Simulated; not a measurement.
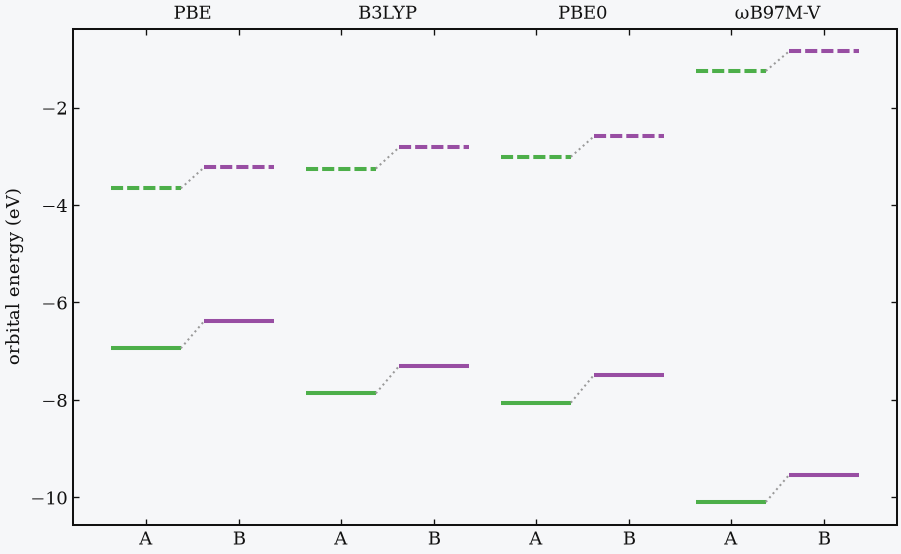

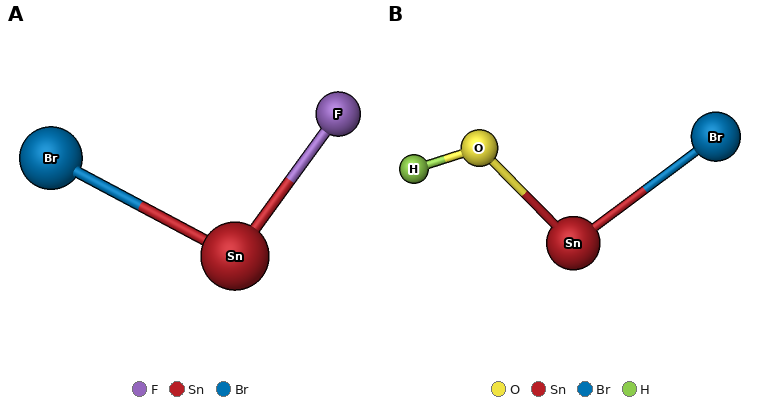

One change: A, SnBrF (SMILES [F][Sn][Br]), becomes B, SnHOBr (SMILES [OH][Sn][Br]). F on Sn is replaced by OH. HOMO (solid) and LUMO (dashed) computed in def2-TZVPP at PBE0-D4/def2-TZVP geometries, both minima by their frequencies, gas phase.

Q: What does the change do to HOMO and LUMO?

A: PBE: the HOMO rises by 0.56 eV, the LUMO rises by 0.43 eV, and the separation goes from 3.28 to 3.15 eV. B3LYP: the HOMO rises by 0.56 eV, the LUMO rises by 0.44 eV, and the separation goes from 4.61 to 4.49 eV. PBE0: the HOMO rises by 0.58 eV, the LUMO rises by 0.43 eV, and the separation goes from 5.05 to 4.90 eV. ωB97M-V: the HOMO rises by 0.56 eV, the LUMO rises by 0.41 eV, and the separation goes from 8.85 to 8.69 eV.

Q: Do the functionals agree on the effect?

A: They agree on the direction for both levels; the HOMO shift lies between 0.56 and 0.58 eV and the LUMO shift between 0.41 and 0.44 eV, while the separations themselves differ by up to 5.6 eV between functionals.

Caveats: core potentials past krypton; spin-orbit coupling is left out, and with Sn it can shift these values.
